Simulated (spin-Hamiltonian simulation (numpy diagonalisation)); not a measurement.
# Angular dependence of the EPR lines of Mn⁴⁺

Each point is a computed resonance of Mn⁴⁺ at 9.4 GHz for one direction of the field in the zx plane; larger points absorb more strongly. Spin S = 3/2; g = 2.0023, 2.0002 and 2.0007 along x, y and z; D = −4140 MHz; E = −687 MHz. Nuclei are left out.

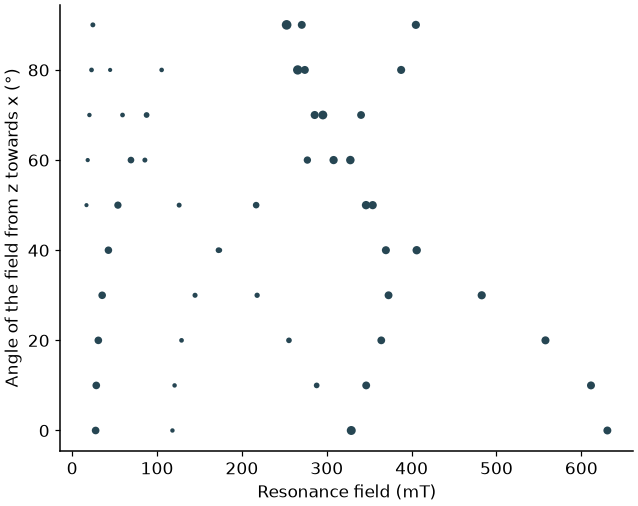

A spin of 3/2 has three allowed transitions in a strong field; where the zero-field splitting mixes the levels, further weak ones appear. With the field along z the lines run from 27.6 to 630.7 mT.
